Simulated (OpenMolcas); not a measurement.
## CF2NSi (charge +1): single-point calculation (part 1 of 2)

System: CF2NSi, charge +1.
Method: MP2/aug-cc-pVDZ, RHF (OpenMolcas 26.06).

The geometry is that of the parent species in another charge or spin state. The geometry comes from this level: PBE0-D4/def2-TZVP.

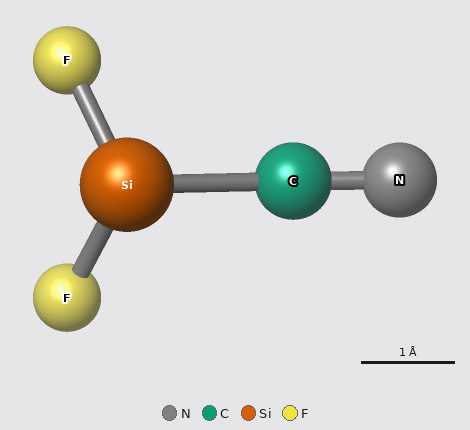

**Figure 1.** The structure (ball-and-stick view, seen on its broad side). Bond lengths as drawn: C–N 1.15 Å, C–Si 1.84 Å and F–Si 1.58 Å.

The input:
```
&GATEWAY
 BASLIB = $CurrDir
 COORD
 5
 angstrom
 N        1.426100      -1.103800       1.364300
 C        0.743000      -0.566400       0.607500
 Si      -0.192800       0.214100      -0.773500
 F       -1.655600      -0.382400      -0.757500
 F       -0.270900       1.764900      -0.482300
 BASIS = aug-cc-pVDZ
 GROUP = NoSym

&SEWARD

&SCF
 CHARGE = 1
 THRESHOLDS = 1e-10 1e-07 1e-07 1e-05
 PRORBITALS = 1 2

&MBPT2
 FROZEN = 9
```

Hardware: 1 thread of AMD EPYC (Zen 3), 176 GiB of memory available, shared host.

Launched with:
```bash
export MOLCAS_MEM=1860
pymolcas run.input > run.log
```

What the program printed:
```
--- Start Module: gateway ---

                                              &GATEWAY

                       available to each process: 1.9 GB of memory, 1 thread

 Basis Set     1 Label: N.AUG-CC-PVDZ
 Basis set is read from library:.
 basistype.tbl is not found

 Basis Set     2 Label: C.AUG-CC-PVDZ
 Basis set is read from library:.
 basistype.tbl is not found

 Basis Set     3 Label: SI.AUG-CC-PVDZ
 Basis set is read from library:.
 basistype.tbl is not found

 Basis Set     4 Label: F.AUG-CC-PVDZ
 Basis set is read from library:.
 basistype.tbl is not found

++    Symmetry information:
      ---------------------

                    Character Table for C1

                             E
                    a        1  x, y, xy, Rz, z, xz, Ry, yz, Rx, I
--

++    Basis set information:
      ----------------------

      Basis set label: N.AUG-CC-PVDZ.........

      Electronic valence basis set:
      ------------------
      Associated Effective Charge   7.000000 au
      Associated Actual Charge      7.000000 au
      Nuclear Model: Point charge

      Shell  nPrim  nBasis  Cartesian Spherical Contaminant
         s      10       4        X
         p       5       3        X
         d       2       2                 X

      Basis set label: C.AUG-CC-PVDZ.........

      Electronic valence basis set:
      ------------------
      Associated Effective Charge   6.000000 au
      Associated Actual Charge      6.000000 au
      Nuclear Model: Point charge

      Shell  nPrim  nBasis  Cartesian Spherical Contaminant
         s      10       4        X
         p       5       3        X
         d       2       2                 X

      Basis set label: SI.AUG-CC-PVDZ.........

      Electronic valence basis set:
      ------------------
      Associated Effective Charge  14.000000 au
      Associated Actual Charge     14.000000 au
      Nuclear Model: Point charge

      Shell  nPrim  nBasis  Cartesian Spherical Contaminant
         s      13       5        X
         p       9       4        X
         d       2       2                 X

      Basis set label: F.AUG-CC-PVDZ.........

      Electronic valence basis set:
      ------------------
      Associated Effective Charge   9.000000 au
      Associated Actual Charge      9.000000 au
      Nuclear Model: Point charge

      Shell  nPrim  nBasis  Cartesian Spherical Contaminant
         s      10       4        X
         p       5       3        X
         d       2       2                 X
--

++    Molecular structure info:
      -------------------------

                    ************************************************
                    **** Cartesian Coordinates / bohr, angstrom ****
                    ************************************************

     Center  Label                x              y              z                     x              y              z
        1      N1               2.694938      -2.085880       2.578153              1.426100      -1.103800       1.364300
        2      C2               1.404067      -1.070341       1.148009              0.743000      -0.566400       0.607500
        3      SI3             -0.364339       0.404590      -1.461703             -0.192800       0.214100      -0.773500
        4      F4              -3.128631      -0.722631      -1.431468             -1.655600      -0.382400      -0.757500
        5      F5              -0.511927       3.335178      -0.911415             -0.270900       1.764900      -0.482300

                    ***************************************
                    *    InterNuclear Distances / bohr    *
                    ***************************************

               1 N1            2 C2            3 SI3           4 F4            5 F5
    1 N1       0.000000
    2 C2       2.177839        0.000000
    3 SI3      5.646420        3.480413        0.000000
    4 F4       7.200657        5.226848        2.985440        0.000000
    5 F5       7.200620        5.226935        2.985455        4.856275        0.000000

                    *******************************************
                    *    InterNuclear Distances / angstrom    *
                    *******************************************

               1 N1            2 C2            3 SI3           4 F4            5 F5
    1 N1       0.000000
    2 C2       1.152463        0.000000
    3 SI3      2.987957        1.841755        0.000000
    4 F4       3.810424        2.765929        1.579827        0.000000
    5 F5       3.810404        2.765975        1.579835        2.569830        0.000000

                    **************************************
                    *    Valence Bond Angles / degree    *
                    **************************************
                          Atom centers                 Phi
                      4 F4       3 SI3      5 F5       108.84
--

            Nuclear Potential Energy            200.02610296 au

--- Stop Module: gateway /rc=_RC_ALL_IS_WELL_ ---

--- Start Module: seward ---

                                              &SEWARD

                       available to each process: 1.9 GB of memory, 1 thread

               SEWARD will generate:
                  Multipole Moment integrals up to order  2
                  Kinetic Energy integrals
                  Nuclear Attraction integrals (point charge)
                  One-Electron Hamiltonian integrals
                  Velocity integrals
                  Orbital angular momentum around ( -0.2693   0.2055  -0.3863 )
                  Velocity quadrupole around ( -0.2693   0.2055  -0.3863 )
                  Two-Electron Repulsion integrals

                   Integrals are discarded if absolute value <: 1.00E-14
                   Integral cutoff threshold is set to       <: 1.00E-16

            Nuclear Potential Energy            200.02610296 au

      Basis set specifications :
      Symmetry species         a
      Basis functions          119

--- Stop Module: seward /rc=_RC_ALL_IS_WELL_ ---
--- Module seward spent 9 seconds ---

--- Start Module: scf ---

                                                &SCF

                       available to each process: 1.9 GB of memory, 1 thread

++    Input section:
      --------------

      Header of the integral files:

      Cartesian coordinates in angstrom:
      -----------------------------------------------------
      No.  Label        X            Y            Z
      -----------------------------------------------------
       1   N1         1.42610000  -1.10380000   1.36430000
       2   C2         0.74300000  -0.56640000   0.60750000
       3   SI3       -0.19280000   0.21410000  -0.77350000
       4   F4        -1.65560000  -0.38240000  -0.75750000
       5   F5        -0.27090000   1.76490000  -0.48230000
      -----------------------------------------------------
      Nuclear repulsion energy =  200.02610296
--

++    Orbital specifications:
      -----------------------

      Symmetry species               1
                                     a
      Frozen orbitals                0
      Aufbau                        22
      Start temperature = 0.500
      End temperature   = 0.010
      Temperature Factor= 0.460
      Deleted orbitals               0
      Total number of orbitals     119
      Number of basis functions    119
--

      Molecular charge                           1.000

++    Optimization specifications:
      ----------------------------

      SCF Algorithm: Conventional
      Minimized density differences are used
      Number of density matrices in core                 5
      Maximum number of NDDO SCF iterations            400
      Maximum number of HF SCF iterations              400
      Threshold for SCF energy change             1.00E-10
      Threshold for density matrix                1.00E-07
      Threshold for Fock matrix                   1.00E-07
      Threshold for linear dependence             1.00E-09
      Threshold at which DIIS is turned on        1.50E-01
      Maximum depth in the DIIS procedure                5
      Maximum depth in the BFGS Hessian update          30
      Threshold at which QNR/C2DIIS is turned on  7.50E-02
      Threshold for Norm(delta) (QNR/C2DIIS)      1.00E-05
      All orbitals punched on: SCFORB
--

      Input vectors read from INPORB
      Orbital file label: *Guess orbitals

++ Convergence information
                                   SCF        iterations: Energy and convergence statistics

Iter     Tot. SCF        One-elec.       Two-elec.     Energy      Max Dij or  Max Fij      DNorm      TNorm      AccCon     Time
         Energy          Energy          Energy        Change      Delta Norm                                                in Sec.
   1  -572.776136076 -1178.305722455   405.503483415   0.00E+00    2.27E-01*   7.47E-01*    1.33E+01   1.96E+02   None         1.
   2  -569.843901722 -1176.234424320   406.364419635   2.93E+00*   9.63E-02*   3.39E-01*    1.60E+02   1.95E+02   EDIIS        1.
   3  -578.818991230 -1189.911531391   411.066437197  -8.98E+00*   6.73E-01*   2.10E-01*    9.21E+00   1.97E+02   EDIIS        1.
   4  -578.573216623 -1190.674323059   412.075003472   2.46E-01*   9.06E-02*   2.03E-01*    4.52E+00   1.98E+02   EDIIS        1.
   5  -579.779362926 -1188.290029612   408.484563723  -1.21E+00*   2.25E-01*   9.71E-02*    1.91E+00   1.97E+02   EDIIS        1.
   6  -579.801537393 -1189.701229282   409.873588925  -2.22E-02*   4.33E-02*   9.79E-02*    1.17E+00   1.98E+02   EDIIS        1.
   7  -579.844441996 -1189.212871095   409.342326135  -4.29E-02*   5.32E-02*   1.96E-02*    5.22E-01   1.97E+02   EDIIS        1.
   8  -579.845081958 -1189.387199461   409.516014539  -6.40E-04*   8.86E-03*   1.38E-02*    1.82E-01   1.97E+02   EDIIS        1.

       Fermi aufbau procedure completed!
      nOcc=   22

   9  -579.848210745 -1189.322893282   409.448579574  -3.13E-03*   5.28E-03*   2.06E-03*    3.44E-02   1.97E+02   c2DIIS       1.
  10  -579.848316221 -1189.334083945   409.459664760  -1.05E-04*   3.15E-03*   7.90E-04*    8.21E-03   1.97E+02   QNRc2DIIS    1.
  11  -579.848337341 -1189.337723321   409.463283016  -2.11E-05*   4.86E-03*   8.11E-04*    3.74E-03   1.97E+02   QNRc2DIIS    1.
  12  -579.848350543 -1189.342446677   409.467993171  -1.32E-05*   9.87E-04*   2.56E-04*    1.90E-03   1.97E+02   QNRc2DIIS    1.
  13  -579.848352525 -1189.340045203   409.465589714  -1.98E-06*   1.68E-03*   1.16E-04*    5.39E-04   1.97E+02   QNRc2DIIS    1.
  14  -579.848353685 -1189.341106249   409.466649600  -1.16E-06*   8.33E-05*   5.69E-05*    5.20E-04   1.97E+02   QNRc2DIIS    1.
  15  -579.848353726 -1189.339900160   409.465443470  -4.13E-08*   8.76E-05*   1.39E-05*    2.00E-04   1.97E+02   QNRc2DIIS    1.
  16  -579.848353735 -1189.339823079   409.465366380  -9.25E-09*   3.11E-05*   5.02E-06*    1.13E-04   1.97E+02   QNRc2DIIS    1.
  17  -579.848353736 -1189.339916351   409.465459652  -7.41E-10*   4.82E-06    1.19E-06*    5.28E-05   1.97E+02   QNRc2DIIS    1.
  18  -579.848353736 -1189.339922476   409.465465776  -5.34E-11    2.83E-06    3.57E-07*    1.47E-04   1.97E+02   QNRc2DIIS    1.
  19  -579.848353736 -1189.339917899   409.465461199  -9.55E-12    6.09E-07    1.08E-07*    2.12E-03   1.97E+02   QNRc2DIIS    1.
  20  -579.848353736 -1189.339917867   409.465461167  -7.96E-13    2.10E-07    2.90E-08     1.45E-02   1.97E+02   QNRc2DIIS    1.

       Convergence after  20 Iterations
--

 *****************************************************************************************************************************
 *                                             SCF/KS-DFT Program, Final results                                             *
 *                                                       Final Results                                                       *
 *****************************************************************************************************************************

::    Total SCF energy                               -579.8483537363
      One-electron energy                           -1189.3399178670
      Two-electron energy                             409.4654611671
      Nuclear repulsion energy                        200.0261029636
      Kinetic energy (interpolated)                   579.0264919806
      Virial theorem                                    1.0014193854
      Total spin, S(S+1)                                0.0000000000
      Total spin, S                                     0.0000000000
      Max non-diagonal density matrix element           0.0000002332
      Max non-diagonal Fock matrix element              0.0000000217

      All orbitals with orbital energies smaller than  E(LUMO)+0.5 are printed

++    Molecular orbitals:
      -------------------

      Title: SCF orbitals

      Molecular orbitals for symmetry species 1: a
```

The OpenMolcas run behind this (5 atoms in its input) took 41 s of wall time on one thread of AMD EPYC 7R43 (Zen 3). The machine was shared with other jobs.
